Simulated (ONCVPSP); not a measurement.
# An ONCV potential for fluorine, from input to tests

Task: generate the file, and judge it by its errors in other configurations, its logarithmic derivatives, its ghosts and its cutoff.

Program: ONCVPSP 4.0.1. Reference atom: LDA (Perdew-Wang 92), scalar-relativistic, spherical and spin-unpolarised. All values are calculated.

## 1. Settings

The settings as typed:

* element: fluorine (F, Z = 9)
* type: optimised norm-conserving Vanderbilt (ONCV)
* frozen core: [He]
* valence charge: 7
* reference configuration: 2s2 2p4 (charge +1)
* partial waves: 2s: rc 0.80 bohr, ncon 4, nbas 7, qcut 7.7 1/bohr, 3 projectors, debl 1.6 Ha; 2p: rc 1.25 bohr, ncon 4, nbas 9, qcut 11.9 1/bohr, 2 projectors, debl 1.1 Ha; d scattering state at 0.05 Ha: rc 1.10 bohr, ncon 4, nbas 9, qcut 8.5 1/bohr, 2 projectors, debl 1.8 Ha
* local potential: polynomial inside 0.55 bohr (lpopt 5, dvloc0 3 Ha)
* core correction: polynomial model core, fcfact 0.2

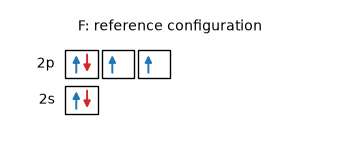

The outer shells as boxes. The arrows follow Hund's rule for the drawing; the calculation itself is spin-unpolarised.

## 2. Generating the potential

The input, F.dat:

```
# ATOM AND REFERENCE CONFIGURATION
# atsym  z   nc   nv     iexc    psfile
  F 9.00    1    2  -001012      upf
#
#   n    l    f
    1    0    2.00
    2    0    2.00
    2    1    4.00
#
# PSEUDOPOTENTIAL AND OPTIMIZATION
# lmax
    2
#
#   l,   rc,      ep,       ncon, nbas, qcut
    0    0.80    0.00    4    7    7.70
    1    1.25    0.00    4    9   11.90
    2    1.10    0.05    4    9    8.50
#
# LOCAL POTENTIAL
# lloc, lpopt,  rc(5),   dvloc0
    4    5    0.55    3.00
#
# VANDERBILT-KLEINMAN-BYLANDER PROJECTORs
# l, nproj, debl
    0    3    1.60
    1    2    1.10
    2    2    1.80
#
# MODEL CORE CHARGE
# icmod, fcfact, rcfact
    1    0.20    0.00
#
# LOG DERIVATIVE ANALYSIS
# epsh1, epsh2, depsh
   -3.00    5.00    0.02
#
# OUTPUT GRID
# rlmax, drl
    6.00    0.01
#
# TEST CONFIGURATIONS
# ncnf
    4
# nvcnf
#   n    l    f
    2
    2    0    2.00
    2    1    5.00
#
    2
    2    0    2.00
    2    1    3.00
#
    2
    2    0    2.00
    2    1    2.00
#
    2
    2    0    1.00
    2    1    5.00
#
```

The run is started by

```bash
oncvpsp.x < F.dat > F.out
```

What the program wrote to F.out (without the consistency checks and plot data):

```text
ONCVPSP  (Optimized Norm-Conservinng Vanderbilt PSeudopotential)
scalar-relativistic version 4.0.1

#   n    l    f        energy (Ha)
    1    0    2.00    -2.4977332E+01
    2    0    2.00    -1.7300328E+00
    2    1    4.00    -1.0458621E+00

Reference configufation results
  iterations    24
  all-electron total energy (Ha)   -9.84701333D+01

Begin loop to  construct optimized pseudo wave functions
and semi-local pseudopoentials for all angular momenta

WARNING wellstate: negative energy specified for n= 3 l=  0
WARNING scattering state with energy  0.25000000
WARNING will be used for the first projector

   Wellstate for l =  0  n =  3
     eigenvalue =   0.2500
     asymptotic potential =   0.7500
     half-point radius =  2.3306

   Wellstate for l =  0  n =  4
     eigenvalue =   1.8500
     asymptotic potential =   2.3500
     half-point radius =  2.7565

Calculating optimized projector #   1

 for l=   0

    Fraction of norm inside rc  0.400003
    Optimizing pswf for qcut=   7.71 a_B^-1,  ecut=  29.75 Ha
    Residual kinetic energy error=  1.15D-02 Ha

    Energy error per electron        Cutoff
         Ha          eV             Ha
         0.01000     0.27211       30.91
         0.00100     0.02721      149.35
         0.00010     0.00272      189.52
         0.00001     0.00027      257.89

Calculating optimized projector #   2

 for l=   0

    Fraction of norm inside rc  0.065781
    Optimizing pswf for qcut=   7.71 a_B^-1,  ecut=  29.75 Ha
    Residual kinetic energy error=  3.06D-03 Ha

    Energy error per electron        Cutoff
         Ha          eV             Ha
         0.01000     0.27211       20.92
         0.00100     0.02721       38.15
         0.00010     0.00272      139.00
         0.00001     0.00027      259.38

Calculating optimized projector #   3

 for l=   0

    Fraction of norm inside rc  0.043632
    Optimizing pswf for qcut=   7.71 a_B^-1,  ecut=  29.75 Ha
    Residual kinetic energy error=  3.39D-03 Ha

    Energy error per electron        Cutoff
         Ha          eV             Ha
         0.01000     0.27211       21.36
         0.00100     0.02721       37.84
         0.00010     0.00272       90.79
         0.00001     0.00027      253.45

   Wellstate for l =  1  n =  3
     eigenvalue =   0.0541
     asymptotic potential =   0.5541
     half-point radius =  4.1409

Calculating optimized projector #   1

 for l=   1

    Fraction of norm inside rc  0.749038
    Optimizing pswf for qcut=  11.88 a_B^-1,  ecut=  70.62 Ha
    Residual kinetic energy error=  2.44D-07 Ha

    Energy error per electron        Cutoff
         Ha          eV             Ha
         0.01000     0.27211       36.69
         0.00100     0.02721       46.87
         0.00010     0.00272       55.22
         0.00001     0.00027       61.64

Calculating optimized projector #   2

 for l=   1

    Fraction of norm inside rc  0.075835
    Optimizing pswf for qcut=  11.88 a_B^-1,  ecut=  70.62 Ha
    Residual kinetic energy error=  1.33D-07 Ha

    Energy error per electron        Cutoff
         Ha          eV             Ha
         0.01000     0.27211       29.46
         0.00100     0.02721       41.75
         0.00010     0.00272       51.69
         0.00001     0.00027       59.60

   Wellstate for l =  2  n =  3
     eigenvalue =   0.0500
     asymptotic potential =   0.5500
     half-point radius =  7.8365

   Wellstate for l =  2  n =  4
     eigenvalue =   1.8500
     asymptotic potential =   2.3500
     half-point radius =  3.0049

Calculating optimized projector #   1

 for l=   2

    Fraction of norm inside rc  0.003578
    Optimizing pswf for qcut=   8.50 a_B^-1,  ecut=  36.15 Ha
    Residual kinetic energy error=  1.93D-06 Ha

    Energy error per electron        Cutoff
         Ha          eV             Ha
         0.01000     0.27211        2.37
         0.00100     0.02721        8.14
         0.00010     0.00272       18.40
         0.00001     0.00027       28.94

Calculating optimized projector #   2

 for l=   2

    Fraction of norm inside rc  0.073103
    Optimizing pswf for qcut=   8.50 a_B^-1,  ecut=  36.15 Ha
    Residual kinetic energy error=  9.87D-05 Ha

    Energy error per electron        Cutoff
         Ha          eV             Ha
         0.01000     0.27211       14.84
         0.00100     0.02721       26.25
         0.00010     0.00272       36.09
         0.00001     0.00027       66.29

Construct Vanderbilt / Kleinmman-Bylander projectors

B matrix Hermiticity error, ll=   0
   1   2    1.3094E-04
   1   3   -2.2082E-04
   2   3    4.7173E-05

  Orthonormal projector coefficients -2.3945E+02  2.4236E+01  7.3194E+00

B matrix Hermiticity error, ll=   1
   1   2    5.4308E-05

  Orthonormal projector coefficients -3.4345E+00 -1.4144E+00

B matrix Hermiticity error, ll=   2
   1   2    5.1284E-06

  Orthonormal projector coefficients -9.4948E+00 -3.6421E+00

Model core correction analysis
  based on d2Exc/dn_idn_j

d2excae - all-electron derivatives

   -5.285931D-02   -4.761332D-02
   -4.761446D-02   -4.798893D-02

d2excps - pseudofunction derivatives with no core correction

   -5.361449D-02   -5.180273D-02
   -5.180309D-02   -5.173954D-02

rms 2nd derivative error    3.526086E-03

Polynomial model core charge

d2excps - pseudofunction derivatives with core correction

   -5.140151D-02   -4.948194D-02
   -4.948249D-02   -4.906150D-02

rms 2nd derivative error    1.601315E-03

Pseudoatom total energy  -23.293629

Diagnostic tests using Vanderbilt-Kleinman-Bylander pseudopotentials
  1 or more projectors used as specified by nproj input data

   l    rcore       rmatch      e in        delta e   norm test  slope test

   0   0.8037126   0.8281151  -1.7300328  -0.0000295   1.0000667   1.0001665
   0   0.8037126   0.8281151   0.2500000   0.0000196   1.0002323   1.0002323
   0   0.8037126   0.8281151   1.8500000   0.0000265   1.0003063   1.0003063

   1   1.2512710   1.2892623  -1.0458621  -0.0000070   1.0000568   1.0000725
   1   1.2512710   1.2892623   0.0541379  -0.0000016   1.0001305   1.0001305

   2   1.1035545   1.1370608   0.0500000   0.0000246   1.0000650   1.0000650
   2   1.1035545   1.1370608   1.8500000   0.0000525   1.0001120   1.0001120

 Testing for bound ghosts
   n   l    E NL Schr. Eq   E Basis Diag.   E Cutoff

       0                      -41.708517    403.78  WARNING - GHOST(-)
   1   0       -1.730062       -1.693143    403.78

   2   1       -1.045869       -1.043769    252.19

   3   2       -0.062140        0.630231    361.02

 Testing for highly-localized positive-energy ghosts
       l    <radius>/rc     E Basis Diag.   E Cutoff

Test configuration 0

   n   l     f        eae           eps        diff
   1   0  2.0000  -24.97733168
   2   0  2.0000   -1.73003278   -1.73006224   -2.95D-05
   2   1  4.0000   -1.04586209   -1.04586910   -7.00D-06

    Total energies and differences
      AE_ref= -9.84701333D+01  AE_tst= -9.84701333D+01  dif=  0.00D+00
      PS_ref= -2.32936295D+01  PS_tst= -2.32936295D+01  dif= -1.07D-14
      PSP excitation error=  1.07D-14

Test configuration 1

   n   l     f        eae           eps        diff
   1   0  2.0000  -24.21580463
   2   0  2.0000   -1.08958287   -1.08852972    1.05D-03
   2   1  5.0000   -0.41509348   -0.41583357   -7.40D-04

    Total energies and differences
      AE_ref= -9.84701333D+01  AE_tst= -9.91888721D+01  dif= -7.19D-01
      PS_ref= -2.32936295D+01  PS_tst= -2.40130029D+01  dif= -7.19D-01
      PSP excitation error=  6.35D-04

Test configuration 2

   n   l     f        eae           eps        diff
   1   0  2.0000  -25.93603064
   2   0  2.0000   -2.48476370   -2.48443206    3.32D-04
   2   1  3.0000   -1.80514109   -1.80035043    4.79D-03

    Total energies and differences
      AE_ref= -9.84701333D+01  AE_tst= -9.70546157D+01  dif=  1.42D+00
      PS_ref= -2.32936295D+01  PS_tst= -2.18799656D+01  dif=  1.41D+00
      PSP excitation error=  1.85D-03

Test configuration 3

   n   l     f        eae           eps        diff
   1   0  2.0000  -27.07676834
   2   0  2.0000   -3.33555757   -3.33143732    4.12D-03
   2   1  2.0000   -2.67718527   -2.66008084    1.71D-02

    Total energies and differences
      AE_ref= -9.84701333D+01  AE_tst= -9.48224572D+01  dif=  3.65D+00
      PS_ref= -2.32936295D+01  PS_tst= -1.96578803D+01  dif=  3.64D+00
      PSP excitation error=  1.19D-02

Test configuration 4

   n   l     f        eae           eps        diff
   1   0  2.0000  -24.97478519
   2   0  1.0000   -1.73649635   -1.73649527    1.08D-06
   2   1  5.0000   -1.04943645   -1.05193479   -2.50D-03

    Total energies and differences
      AE_ref= -9.84701333D+01  AE_tst= -9.77845125D+01  dif=  6.86D-01
      PS_ref= -2.32936295D+01  PS_tst= -2.26092529D+01  dif=  6.84D-01
      PSP excitation error=  1.24D-03
```

Wall time 2.9 s (1 thread, shared host).

The projector energies used in the s channel were -1.730, 0.250, 1.850 Ha; the program set a typed value aside.

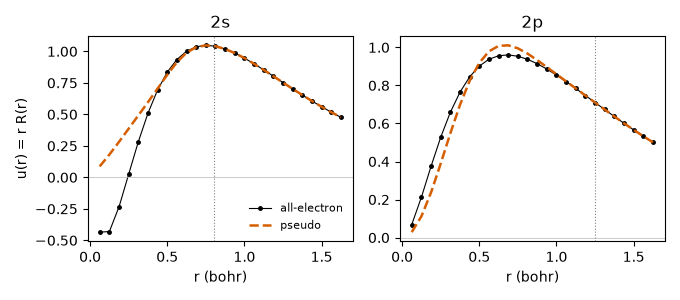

All-electron and pseudo partial waves (2s, 2p), with the matching radii dotted. The curves join 26 sampled radii.

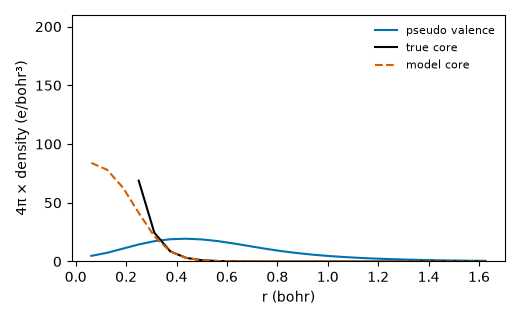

Valence density, true core and model core. The true core is left out near the nucleus, where the program caps it.

## 3. Transferability, from the output's test configurations

Excitation and ionisation energies from 2s2 2p4, with the error of the potential.

```tsv
valence configuration	charge	ΔE all-electron (eV)	error AE − PS (meV)
2s2 2p5	0	-19.558	+17
2s2 2p3	+2	38.518	+50
2s2 2p2	+3	99.258	+324
2s1 2p5	+1	18.657	+34
```

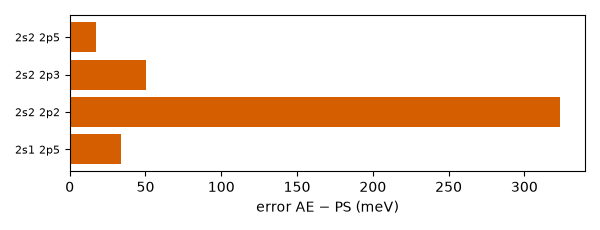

Error of the potential in each test configuration.

## 4. Does it scatter like the atom?

Taken from the files of the generation run. The phase is arctan(r·R′/R) of the radial function R, unwrapped, with energies in Ha. A pole is an energy at which the radial function vanishes at the test radius. The pseudo phase is shifted by a multiple of π to meet the all-electron one at the reference energy. Levels narrower than the energy grid can be missing from the poles. The last column is the largest difference on the grid between −0.5 and +0.5 Ha.

```tsv
channel	radius (bohr)	reference (Ha)	poles AE	poles PS	window around the reference with phases within 0.05 rad (Ha)	largest difference near zero (rad)
s	0.81	-1.73	none	none	the whole range	0.000
p	1.27	-1.05	0.03	0.03	the whole range	0.000
d	1.12	0.05	none	none	the whole range	0.000
```

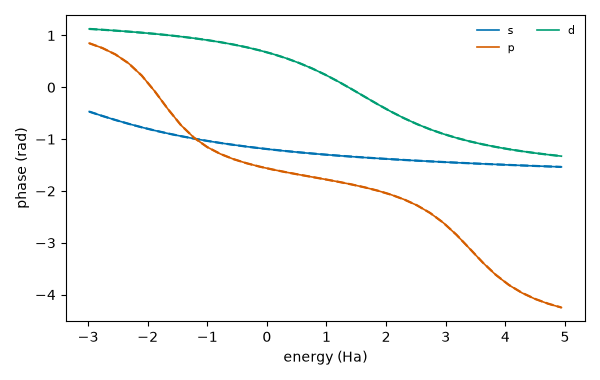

Phases by channel: all-electron solid, pseudo dashed.

## 5. Convergence and ghost test

From the same output: the cutoffs (Ha) at which the residual kinetic energy of the hardest occupied pseudo-wave falls to 1 and 0.1 mHa per electron are 149 Ha and 190 Ha.

The program's own ghost test: GHOST(-) flagged for s at -1134.9 eV; no localised positive-energy state flagged.

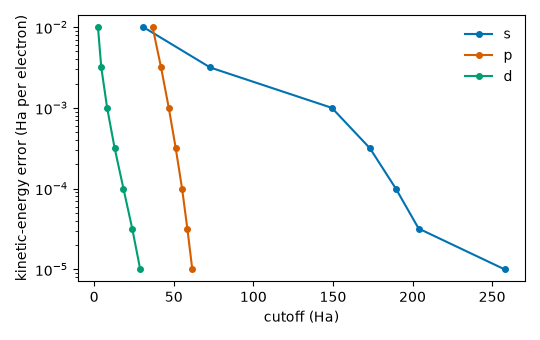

Convergence profile of the first projector's wave in each channel.

## 6. What came out

| quantity | value |
| --- | --- |
| cutoffs for 1 and 0.1 mHa per electron, occupied waves | 149 Ha and 190 Ha |
| bound ghosts | s at -1134.95 eV |
| GHOST(+) flags | none at low energy |
| largest test error (AE − PS) | +324 meV, for 2s2 2p2 |
| largest phase difference near zero energy, channels read | 0.000 rad |
| rms error of d²Exc/dn², without and with the model core | 3.53 and 1.60 mHa |
| projector energies reset by the program | s: -1.730, 0.250, 1.850 Ha |

It has a bound ghost (s), a state that the atom doesn't have, and that rules the file out. The worst unpolarised test, 2s2 2p2, is off by 324 meV on 99.3 eV; by total energies transferability rates as poor. That test lies far up in energy; among those under 40 eV, nearer to bonding, the largest error is 50 meV. By its cutoff, 149 Ha for the looser tolerance, it is very hard. At the looser tolerance the 2s wave is the slowest; 2p needs 47 Ha. Near zero energy the phases of the channels with partial waves agree within 0.001 rad. All of this concerns the isolated atom, not yet a solid.
